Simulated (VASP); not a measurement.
Below: the electronic bands of ZnSe(110).

Level of theory: PBE; plane waves and PAW (Zn, Se), in VASP 6.6.1. Run with PAW datasets (Zn, Se), PAW release PBE 64, 6×4×1 k-mesh, ENCUT 320 eV, ISMEAR 0, SIGMA 0.03 eV. Semilocal band edges put the valence top too high and the gap too small. Spin-orbit coupling, left out here, would raise the valence top further.

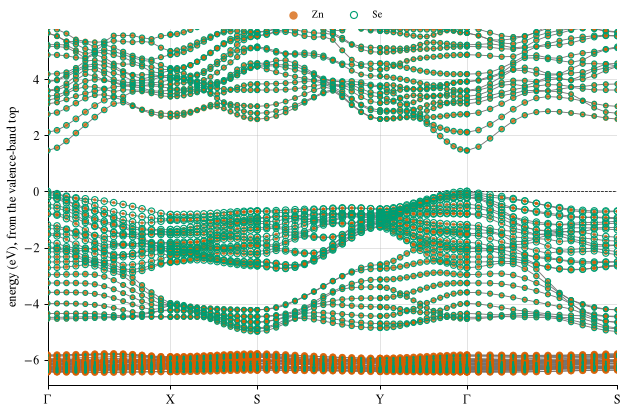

Electronic bands along the path; dots are coloured as in the legend, and their area grows with the weight.

Describe the result.

The path shows a direct gap of 1.46 eV (valence top at Γ, conduction bottom at Γ). The 162 valence electrons fill 81 bands exactly, which allows a gap.

Electronic bands along the path, in eV, zero at the valence-band top; v1 is the highest filled band, c1 the lowest empty one:

```csv
point,v4,v3,v2,v1,c1,c2,c3,c4
Γ,-0.21,-0.12,-0.06,0.00,1.46,2.11,2.75,3.13
X,-1.36,-1.03,-0.99,-0.83,2.66,2.78,3.38,3.48
S,-0.98,-0.94,-0.72,-0.70,2.58,2.79,3.03,3.61
Y,-0.77,-0.75,-0.64,-0.63,2.58,2.59,2.83,2.90
Γ,-0.21,-0.12,-0.06,0.00,1.46,2.11,2.75,3.13
S,-0.98,-0.94,-0.72,-0.70,2.58,2.79,3.03,3.61
```

Wall times in the study that this comes from, which may hold more runs than are used here (VASP, PBE, ZnSe), all on 4 MPI ranks of Intel Xeon 6975P-C (Granite Rapids), shared host:

| run | atoms | k-mesh | cutoff | wall time |
| --- | --- | --- | --- | --- |
| cell relaxation | 2 | 6×6×6 | 360 eV | 4.6 s |
| SCF | 2 | 13×13×13 | 320 eV | 3.6 s |
| relaxation of atoms | 18 | 6×4×1 | 320 eV | 4.9 min |
| SCF and bands | 18 | 6×4×1 | 320 eV | 2.5 min |

[Lines on the potential files, build, host, timing and source positions are cut from VASP's logs without a mark.]

[Logs are printed without paths, hosts, clocks, repeated set-up lines and the standing remarks that a program may print on its own settings, such as how far it seeks lower states.]

[Hosts, paths, dates, database ids (printed as entryN), source tags and the programs' standing remarks are cut or masked in the printed files.]

[Runs that stopped without an error message from VASP are left out.]

[In band tables of VASP the shares of atoms and orbitals are scaled to a sum of 1 inside the atoms' spheres.]
